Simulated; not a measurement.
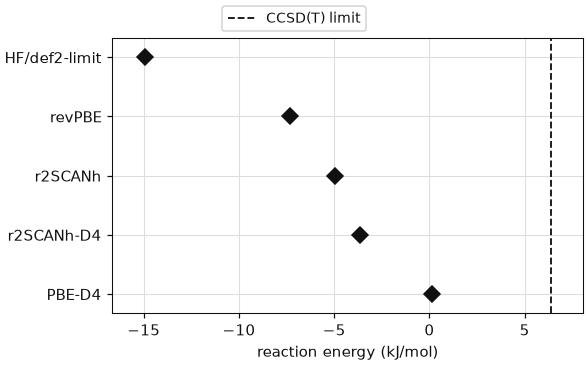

Electronic reaction energy of C₄H₁₁N (CC(C)CN) + HF (F) → C₄H₉F (CC(C)CF) + NH₃ (N) (SMILES in brackets) at several levels (functionals in def2-TZVPP unless a basis is named), isolated molecules at PBE0-D4 triple-zeta geometries, minima by their frequencies, no zero-point or thermal terms. The line is frozen-core CCSD(T) at the basis limit (MP2 extrapolated from triple and quadruple zeta, plus CCSD(T) less MP2 in a smaller set). No dispersion term is added to revPBE and r2SCANh.

What do zero-point energy and temperature add?

Answer. Zero-point change 0.9 kJ/mol; at 298.15 K and 1 bar the CCSD(T) limit plus thermal terms gives an enthalpy of reaction of 7.1 and a free energy of 3.9 kJ/mol (harmonic PBE0-D4 modes, ideal gas).

What range do the values span, the line included?

Answer. From −14.9 kJ/mol (HF/def2-limit) to 6.4 kJ/mol (CCSD(T) limit).

Known limits of this run: one conformer of each flexible molecule.
